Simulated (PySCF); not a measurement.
C₆H₇FSi

The calculation's input:

```
{"job": {"kind": "uv", "xc": "CAM-B3LYP", "basis": "def2-SVPD", "nstates": 8, "ntriplets": 3}, "charge": 0, "multiplicity": 1}
C      2.419403     0.529937    -2.204932
C      2.010956     0.370134    -1.084347
Si     1.419604     0.158029     0.638482
C      0.564379    -1.499027     0.965924
F      0.637022    -2.084542     2.207338
C     -0.421011    -0.327989     0.862963
C     -1.371594    -0.306757    -0.248540
C     -2.566485     0.264119    -0.201885
H      2.768081     0.661525    -3.188745
H      2.110355     0.834153     1.716537
H      0.471887    -2.282624     0.219256
H     -0.861213    -0.051797     1.816040
H     -1.030336    -0.781211    -1.160339
H     -3.228708     0.268611    -1.049835
H     -2.926755     0.749773     0.690170
```

Launched as:

```sh
OMP_NUM_THREADS=1 python probes_run.py task.json out
```

Geometry: GFN2-xTB.

The calculation used CAM-B3LYP/def2-SVPD, SCF density, gas phase (PySCF 2.14.0).

Q: Predict the electron density and electron localisation function between the atoms.

A: C–C (1.20 Å): ρ at the midpoint is about 2.8 e/Å³; the ELF peaks at about 0.85 between the atoms; a multiple bond.
C–Si (1.83 Å): ρ at the midpoint is about 0.96 e/Å³; the ELF peaks at about 0.95 between the atoms (localised, covalent bonding).
C–H (1.05 Å): the density is about 2.1 e/Å³ at the midpoint; the ELF climbs to about 1 towards the hydrogen, as it does in any bond to H; a covalent bond by its length.
C–Si (1.89 Å): ρ is about 0.86 e/Å³ halfway; the ELF peaks at about 0.90 between the atoms: a covalent bond.

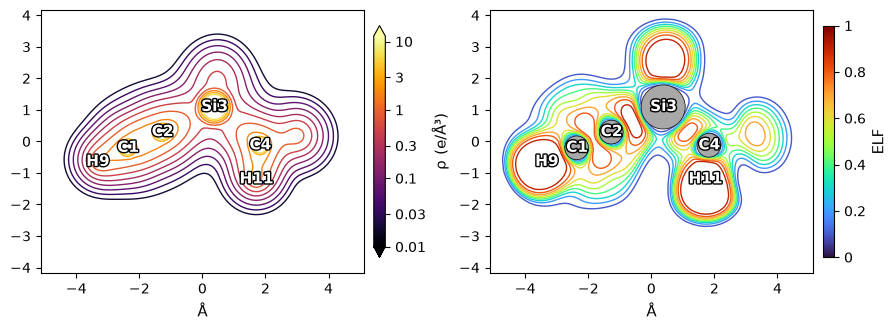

Computed electron density and electron localisation function on the plane of atoms Si3, C4 and H11, in this order. Grey discs cover the atomic cores in the ELF map. 

Run time: the TDDFT CAM-B3LYP/def2-SVPD run behind this (15 atoms in its input) took 1.8 min of wall time on one thread of Arm Neoverse N1, with a peak memory of 1 GiB. The host was shared, so the time is rough.
